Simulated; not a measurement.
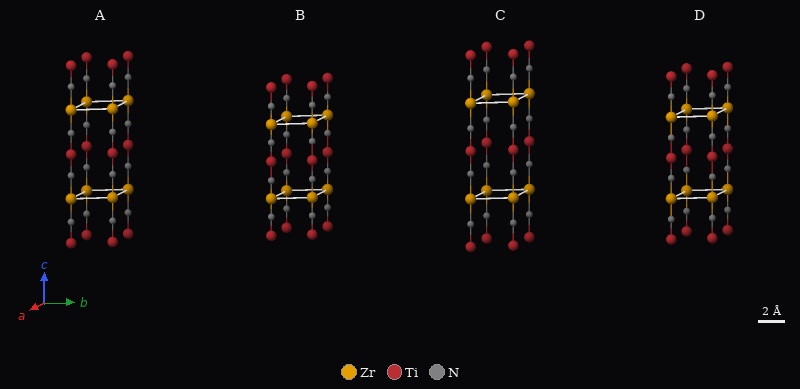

4 geometries from one relaxation of crystalline ZrTiN$_{2}$ (a generated structure, set up in P6/mmm) (coarse preliminary run), in shuffled order. A ball-and-stick model of the cell of the calculation, seen slightly off an axis.

All numbers below come from an electronic-structure code, DFT PBE, scalar-relativistic, plane waves, PAW. (plane-wave cutoff 420 eV; k-point mesh 6 × 6 × 4; occupations gaussian; smearing width 0.1 eV; collinear spin; cell and atoms relaxed; force threshold 0.04 eV/Å; at most 70 steps)

> Order the frames from highest to lowest energy.

B, D, A, C. They are steps 0, 2, 4, 13, at +3559 meV per atom, +1238 meV per atom, +290 meV per atom relative to the last. After 11 accepted moves (13 points after the start) the energy has fallen by 3559 meV per atom. Largest force component: 7.7 eV/Å at the start, 0.0093 eV/Å at the end. Pressure: 121.97 GPa at the start and 0.02 GPa at the end. At 2 points the geometry stayed and the basis and grid were re-selected for the new cell (energy shift of 87.3 meV per atom at most each time). The largest moves relative to the cell, 0.14 Å, are those of N atoms. Ti and Zr stay in place. The drawn cell changes as follows: a = b 3.265 → 3.404 Å (+4.3 %), c 5.988 → 7.726 Å (+29.0 %); the volume changes by +40.3 %. Near-neighbour distances that change, for instance: Ti–Zr 2.994 → 3.863 Å, N–Zr 1.465 → 2.028 Å, N–Ti 1.530 → 1.835 Å, Zr–Zr 3.265 → 3.404 Å. The space group stays P6/mmm (No. 191). The program noted that the starting moments weren't kept. The run may lie on a higher electronic state than the lowest, so the end point isn't shown to be the ground-state structure.

Cost: the PBE cell relaxation behind this (4 atoms in its input) took 26 s of wall time on one thread of AMD EPYC 9R45 (Zen 5), with a peak memory of 0.47 GiB. Launch command: `dft run input.yaml --threads 1 --pin off --max-ram 2560MiB --backend cpu --events-out ev --progress --plain --runs-dir out`. The host was shared with other jobs. The program was a development build.
